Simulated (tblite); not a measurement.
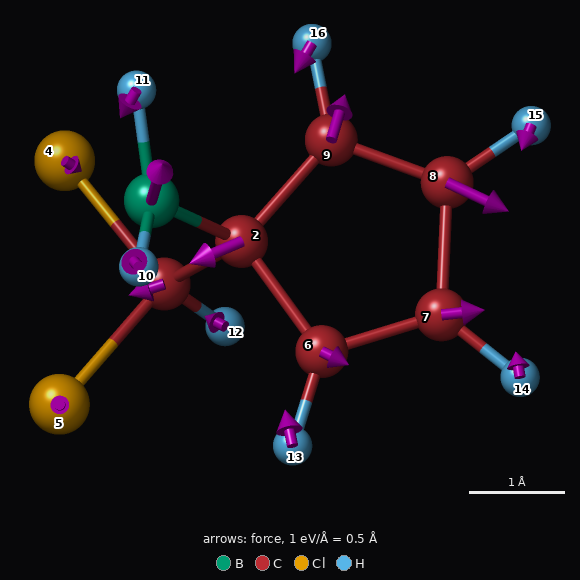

Starting geometry of C6H7BCl2 with the computed forces as purple arrows. Style: ball-and-stick. Shown at a tilt.

Method: tblite 0.8.0, GFN2-xTB geometry optimisation, gas phase. 

### Is this structure relaxed? If not, where do the atoms go?

It isn't relaxed: the largest force vector, on the B atom, is 2.20 eV/Å. The final displacements have little in common with the starting forces (cosine between the two patterns 0.07). The atom that moves furthest after the best rigid fit is a Cl atom (1.98 Å). Largest moves by element: Cl 1.98 Å, H 1.75 Å, C 0.99 Å, B 0.55 Å. Near-neighbour distances that change, for instance: B–C 1.569 → 2.475 Å, B–Cl 2.922 → 2.025 Å, B–C 2.495 → 1.650 Å, C–C 1.323 → 1.477 Å. New bonds form: B–C (2.50 → 1.65 Å), B–Cl (2.92 → 2.02 Å). Bonds break: B–C (1.57 → 2.48 Å). Among the angles between lasting bonds that change: C–C–C 106.0° → 131.1°, C–C–H 128.8° → 113.0°, C–C–H 122.2° → 111.4°. After 213 geometry steps the energy has fallen by 113.2 kJ/mol. Cost: 3.2 s on 1 thread of Arm Neoverse N1, with other jobs on the host.
